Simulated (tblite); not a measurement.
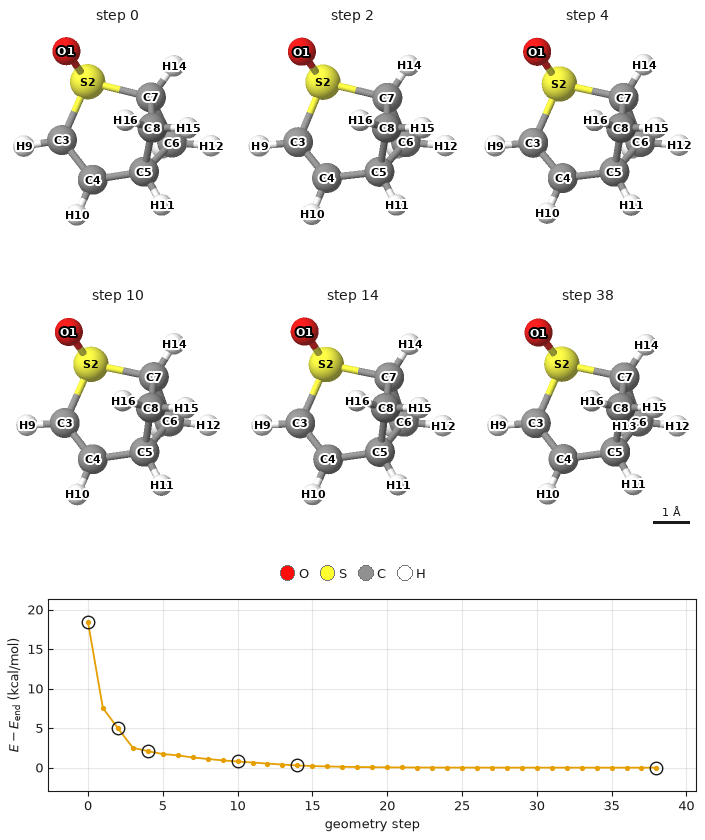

Frames of a relaxation of C$_{6}$H$_{8}$OS (charge +1, multiplicity 2), marked on the history of the run. Style: ball-and-stick. Shown face on.

Method: GFN2-xTB geometry optimisation, gas phase (tblite 0.8.0). 

Describe the path.

Over 38 geometry steps the energy falls by 18.4 kcal/mol. The atom that moves furthest after the best rigid fit is H13 (0.23 Å). Largest moves by element: H 0.23 Å, S 0.16 Å, C 0.14 Å, O 0.09 Å. Near-neighbour distances that change, for instance: C3–C4 1.449 → 1.327 Å, O1–S2 1.496 → 1.436 Å, S2–C7 1.913 → 1.868 Å, C6–C7 1.564 → 1.520 Å. Bond angles that change, for instance: S2–C7–C6 113.2° → 104.5°, S2–C7–C8 114.1° → 106.6°, C4–C3–H9 118.5° → 126.0°. Cost: 0.26 s on 1 thread of Arm Neoverse V1, on a shared host. From step 0 to 2: C3 moves most (0.07 Å), energy −13.4 kcal/mol. From step 2 to 4: S2 moves most (0.08 Å), energy −2.91 kcal/mol. From step 4 to 10: H13 moves most (0.09 Å), energy −1.31 kcal/mol. From step 10 to 14: H13 moves most (0.08 Å), energy −0.51 kcal/mol. From step 14 to 38: H12 moves most (0.06 Å), energy −0.28 kcal/mol.

```tsv
step	E − E(0), kcal/mol
0	0.00
1	-10.90
2	-13.42
3	-15.92
4	-16.33
5	-16.70
6	-16.87
7	-17.14
8	-17.33
9	-17.50
10	-17.64
11	-17.78
13	-18.04
14	-18.15
16	-18.27
17	-18.31
19	-18.37
20	-18.39
22	-18.41
23	-18.41
25	-18.42
26	-18.42
28	-18.42
29	-18.42
31	-18.42
32	-18.42
34	-18.43
35	-18.43
37	-18.43
38	-18.43
```
